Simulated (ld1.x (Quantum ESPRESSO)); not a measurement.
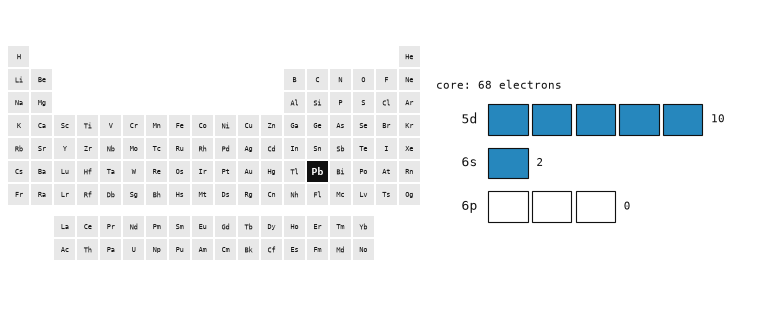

*Left, the place of lead in the periodic table; right, the valence shells of the reference configuration: a box for each of the 2l + 1 orbitals, shaded by the share of the shell that is filled, with the electron count at the right.*

Pseudopotential generation for Pb

System: lead (Pb, Z = 82), core [Xe] 4f14, reference valence 5d10 6s2 6p0 (an ion of charge +2), valence charge 14.
Method: PAW potential, PBE, fully relativistic, made with ld1.x (Quantum ESPRESSO) 7.5.

## Input
```
 &input
   title='Pb', zed=82., rel=2, dft='PBE', iswitch=3,
   config='[Xe] 4f14 5d10 5f-2 6s2 6p0', rel_dist='average',
   nld=7, rlderiv=2.05, eminld=-5.0, emaxld=5.0, deld=0.02
 /
 &inputp
   pseudotype=3, lpaw=.true., tm=.true., lloc=-1, rcloc=1.45,
   nlcc=.true.,
   which_augfun='PSQ', rmatch_augfun_nc=.true.,
   file_pseudopw='Pb.UPF', file_wfcaegen='ae.wfc', file_wfcncgen='nc.wfc', file_beta='beta', file_chi='chi', file_wfcusgen='us.wfc'
 /
7
6S  1  0   2.00   0.00  1.80  1.90  0.0
6S  1  0   0.00  -1.05  1.80  1.90  0.0
6P  2  1   0.00   0.00  1.70  1.85  0.0
6P  2  1   0.00   0.20  1.70  1.85  0.0
5D  3  2  10.00   0.00  1.20  1.70  0.0
5D  3  2   0.00  -1.35  1.20  1.70  0.0
5F  4  3  -2.00   0.25  1.75  1.85  0.0
 &test
   configts(1)='5d10 6s2 6p0'
 /
```

Launched with:
```bash
ld1.x < Pb.in > Pb.out
```

## Log
```
     Program LD1 v.7.5

     !!!!!!!!!!!!!!!!!!! WARNING !!!!!!!!!!!!!!!!!!!!!!!
     Message from routine ld1_readin:
     US requires at least two energies per channel 5F
     !!!!!!!!!!!!!!!!!!!!!!!!!!!!!!!!!!!!!!!!!!!!!!!!!!!

     !!!!!!!!!!!!!!!!!!! WARNING !!!!!!!!!!!!!!!!!!!!!!!
     Message from routine ld1_readin:
     US requires at least two energies per channel 5F
     !!!!!!!!!!!!!!!!!!!!!!!!!!!!!!!!!!!!!!!!!!!!!!!!!!!
     --------------------------- All-electron run ----------------------------

     Pb
     dirac relativistic calculation

     atomic number is 82.00
     dft =PBE   lsd =0 sic =0 latt =0  beta=0.20 tr2=1.0E-14
     Exchange-correlation= PBE
                           (   1   4   3   4   0   0   0)
     mesh =1281 r(mesh) =  98.81810 a.u. xmin = -7.00 dx = 0.01250
     1 Ry =  13.60569312 eV, c = 137.03599908

     n l j   nl                  e(Ry)          e(Ha)          e(eV)
     Spin orbit split results
     1 0 0.5 1S 1( 2.00)     -6467.7678     -3233.8839    -87998.4641
     2 0 0.5 2S 1( 2.00)     -1156.8047      -578.4023    -15739.1295
     2 1 0.5 2P 1( 2.00)     -1110.7963      -555.3982    -15113.1539
     2 1 1.5 2P 1( 4.00)      -949.8367      -474.9183    -12923.1865
     3 0 0.5 3S 1( 2.00)      -278.5927      -139.2964     -3790.4472
     3 1 0.5 3P 1( 2.00)      -257.8675      -128.9338     -3508.4664
     3 1 1.5 3P 1( 4.00)      -221.9536      -110.9768     -3019.8332
     4 0 0.5 4S 1( 2.00)       -64.0270       -32.0135      -871.1321
     4 1 0.5 4P 1( 2.00)       -55.0622       -27.5311      -749.1596
     4 1 1.5 4P 1( 4.00)       -46.2714       -23.1357      -629.5543
     3 2 1.5 3D 1( 4.00)      -187.9616       -93.9808     -2557.3483
     3 2 2.5 3D 1( 6.00)      -180.3213       -90.1607     -2453.3964
     5 0 0.5 5S 1( 2.00)       -11.7986        -5.8993      -160.5286
     5 1 0.5 5P 1( 2.00)        -8.7435        -4.3717      -118.9612
     5 1 1.5 5P 1( 4.00)        -7.1017        -3.5508       -96.6235
     4 2 1.5 4D 1( 4.00)       -31.6904       -15.8452      -431.1695
     4 2 2.5 4D 1( 6.00)       -30.0501       -15.0251      -408.8526
     4 3 2.5 4F 1( 6.00)       -11.1774        -5.5887      -152.0769
     4 3 3.5 4F 1( 8.00)       -10.8077        -5.4038      -147.0459
     5 2 1.5 5D 1( 4.00)        -2.8961        -1.4481       -39.4036
     5 2 2.5 5D 1( 6.00)        -2.7041        -1.3520       -36.7907
     6 0 0.5 6S 1( 2.00)        -2.0162        -1.0081       -27.4318
     6 1 0.5 6P 1( 0.00)        -1.3857        -0.6928       -18.8527
     6 1 1.5 6P 1( 0.00)        -1.2197        -0.6098       -16.5948
     Averaged results
     1 0     1S 1( 2.00)     -6467.7678     -3233.8839    -87998.4641
     2 0     2S 1( 2.00)     -1156.8047      -578.4023    -15739.1295
     2 1     2P 1( 6.00)     -1003.4899      -501.7450    -13653.1757
     3 0     3S 1( 2.00)      -278.5927      -139.2964     -3790.4472
     3 1     3P 1( 6.00)      -233.9249      -116.9625     -3182.7109
     4 0     4S 1( 2.00)       -64.0270       -32.0135      -871.1321
     4 1     4P 1( 6.00)       -49.2017       -24.6008      -669.4227
     3 2     3D 1(10.00)      -183.3774       -91.6887     -2494.9772
     5 0     5S 1( 2.00)       -11.7986        -5.8993      -160.5286
     5 1     5P 1( 6.00)        -7.6490        -3.8245      -104.0694
     4 2     4D 1(10.00)       -30.7062       -15.3531      -417.7794
     4 3     4F 1(14.00)       -10.9661        -5.4831      -149.2021
     5 2     5D 1(10.00)        -2.7809        -1.3904       -37.8358
     5 3     5F 1( 0.00)        -1.1521        -0.5761       -15.6753
     6 0     6S 1( 2.00)        -2.0162        -1.0081       -27.4318
     6 1     6P 1( 0.00)        -1.2750        -0.6375       -17.3474

     final scf error:  9.0E-15 reached in  22 iterations

     Etot =  -41855.650624 Ry,  -20927.825312 Ha, -569475.137852 eV

     Ekin =   48741.269157 Ry,   24370.634578 Ha,  663158.750572 eV
     Encl = -105863.926354 Ry,  -52931.963177 Ha,-1440352.094766 eV
     Eh   =   16046.614639 Ry,    8023.307319 Ha,  218325.314439 eV
     Exc  =    -779.608066 Ry,    -389.804033 Ha,  -10607.108098 eV

     normalization and overlap integrals

     s(1S/1S) =  1.000000  <r> =   0.0160  <r2> =    0.0004  r(max) =   0.0099
     s(2S/2S) =  1.000000  <r> =   0.0669  <r2> =    0.0054  r(max) =   0.0575
     s(2P/2P) =  1.000000  <r> =   0.0549  <r2> =    0.0038  r(max) =   0.0426
     s(2P/2P) =  1.000000  <r> =   0.0638  <r2> =    0.0050  r(max) =   0.0495
     s(3S/3S) =  1.000000  <r> =   0.1739  <r2> =    0.0347  r(max) =   0.1622
     s(3P/3P) =  1.000000  <r> =   0.1644  <r2> =    0.0316  r(max) =   0.1504
     s(3P/3P) =  1.000000  <r> =   0.1807  <r2> =    0.0379  r(max) =   0.1663
     s(4S/4S) =  1.000000  <r> =   0.3840  <r2> =    0.1666  r(max) =   0.3609
     s(4P/4P) =  1.000000  <r> =   0.3853  <r2> =    0.1691  r(max) =   0.3609
     s(4P/4P) =  1.000000  <r> =   0.4198  <r2> =    0.2003  r(max) =   0.3939
     s(3D/3D) =  1.000000  <r> =   0.1570  <r2> =    0.0289  r(max) =   0.1295
     s(3D/3D) =  1.000000  <r> =   0.1619  <r2> =    0.0306  r(max) =   0.1328
     s(5S/5S) =  1.000000  <r> =   0.8543  <r2> =    0.8181  r(max) =   0.7932
     s(5P/5P) =  1.000000  <r> =   0.9130  <r2> =    0.9400  r(max) =   0.8235
     s(5P/5P) =  1.000000  <r> =   1.0047  <r2> =    1.1389  r(max) =   0.9101
     s(4D/4D) =  1.000000  <r> =   0.4246  <r2> =    0.2083  r(max) =   0.3842
     s(4D/4D) =  1.000000  <r> =   0.4356  <r2> =    0.2191  r(max) =   0.3939
     s(4F/4F) =  1.000000  <r> =   0.4508  <r2> =    0.2434  r(max) =   0.3476
     s(4F/4F) =  1.000000  <r> =   0.4571  <r2> =    0.2503  r(max) =   0.3520
     s(5D/5D) =  1.000000  <r> =   1.2669  <r2> =    1.8598  r(max) =   1.0574
     s(5D/5D) =  1.000000  <r> =   1.3123  <r2> =    1.9977  r(max) =   1.0841
     s(6S/6S) =  1.000000  <r> =   2.1771  <r2> =    5.3215  r(max) =   1.9266
     s(6P/6P) =  1.000000  <r> =   2.5868  <r2> =    7.5509  r(max) =   2.2384
     s(6P/6P) =  1.000000  <r> =   2.8574  <r2> =    9.1886  r(max) =   2.4739

     ------------------------ End of All-electron run ------------------------

     --------------------- Generating PAW atomic setup --------------------

      Generating local potential from pseudized AE potential:
      Matching radius rcloc =   1.4500

      Local pseudo, rcloc= 1.445 Estimated cut-off energy=    11.65 Ry

      Computing core charge for nlcc:

       r > 0.89 : true rho core
       r < 0.89 : rho core = a sin(br)/r    a=  29.08  b=   2.78

      Integrated core pseudo-charge :  14.64

     Fully relativistic calculation: |psi|^2

     Wfc 6S LC norm =  0.99988532 SC norm =  0.00010946 missing  0.00000522
     Speed at rcutus      1.002 a.u.,  v/c =  0.007310,  (v/c)^2 =  0.00005344

     Wfc 6P LC norm =  0.99992094 SC norm =  0.00007850 missing  0.00000056
     Speed at rcutus      1.009 a.u.,  v/c =  0.007365,  (v/c)^2 =  0.00005425

     Wfc 6P LC norm =  0.99993504 SC norm =  0.00005654 missing  0.00000842
     Speed at rcutus      0.865 a.u.,  v/c =  0.006309,  (v/c)^2 =  0.00003981

     Wfc 5D LC norm =  0.99967178 SC norm =  0.00032807 missing  0.00000015
     Speed at rcutus      0.834 a.u.,  v/c =  0.006085,  (v/c)^2 =  0.00003703

     Wfc 5D LC norm =  0.99969298 SC norm =  0.00030422 missing  0.00000281
     Speed at rcutus      0.917 a.u.,  v/c =  0.006690,  (v/c)^2 =  0.00004476
      Wfc-us  6S rcutus= 1.903  Estimated cut-off energy=    12.21 Ry
      Wfc-us  6S rcutus= 1.903  Estimated cut-off energy=    13.53 Ry
      Wfc-us  6P rcutus= 1.856  Estimated cut-off energy=    20.51 Ry
      Wfc-us  6P rcutus= 1.856  Estimated cut-off energy=    19.63 Ry
      Wfc-us  6P rcutus= 1.856  Estimated cut-off energy=    22.38 Ry
      Wfc-us  6P rcutus= 1.856  Estimated cut-off energy=    21.06 Ry
      Wfc-us  5D rcutus= 1.679  Estimated cut-off energy=    42.00 Ry
      Wfc-us  5D rcutus= 1.679  Estimated cut-off energy=    41.80 Ry
      Wfc-us  5D rcutus= 1.679  Estimated cut-off energy=    55.79 Ry
      Wfc-us  5D rcutus= 1.679  Estimated cut-off energy=    51.59 Ry
      Wfc-us  5F rcutus= 1.856  Estimated cut-off energy=    43.14 Ry
      Wfc-us  5F rcutus= 1.856  Estimated cut-off energy=    43.10 Ry

     Required augmentation: PSQ   radius:    1.900000

     Q pseudized with Bessel functions
     Expected ecutrho=     329.0155 due to l1=  2   l2=  3

 %%%%%%%%%%%%%%%%%%%%%%%%%%%%%%%%%%%%%%%%%%%%%%%%%%%%%%%%%%%%%%%%%%%%%%%%%%%%%%
     Error in routine new_paw_hamiltonian (1):
     negative rho
 %%%%%%%%%%%%%%%%%%%%%%%%%%%%%%%%%%%%%%%%%%%%%%%%%%%%%%%%%%%%%%%%%%%%%%%%%%%%%%

     stopping ...
```

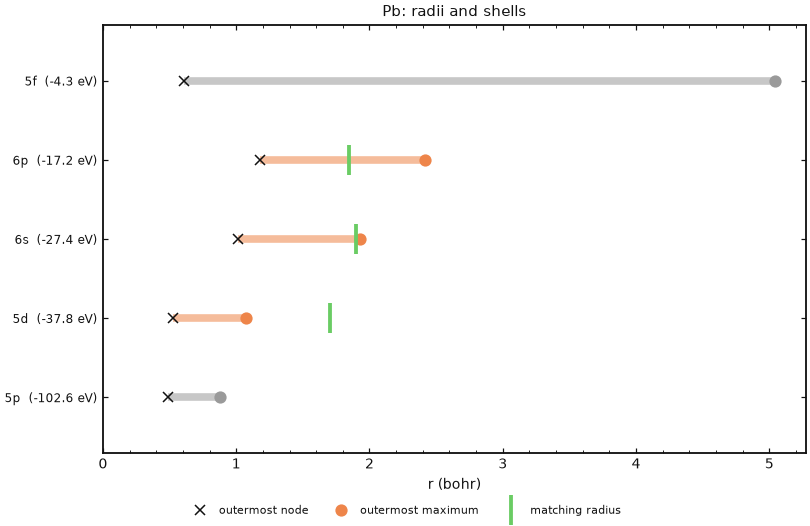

*Outer shells of the all-electron reference atom: each bar runs from the outermost node (or the nucleus) to the outermost maximum of u(r); the tick is the radius chosen for the pseudo-wave. Shells without a tick have no pseudo-wave of their own. Levels, nodes and maxima are from ld1.x, scalar-relativistic.*

- Radii against the shells: 5d: 1.70 bohr, outside the maximum; 6s: 1.90 bohr, between node and maximum; 6p: 1.85 bohr, between node and maximum.

## What the run reported

- outcome: ended with an error
- hardware: 1 CPU thread, shared host

## Diagnosis

The generator stopped with the message “new_paw_hamiltonian: negative rho”. In words: the spherical valence density built from the smooth waves and the augmentation charge turned negative at some radius.

The calculation behind this lasted 0.23 s of wall time on one thread (processor not recorded).
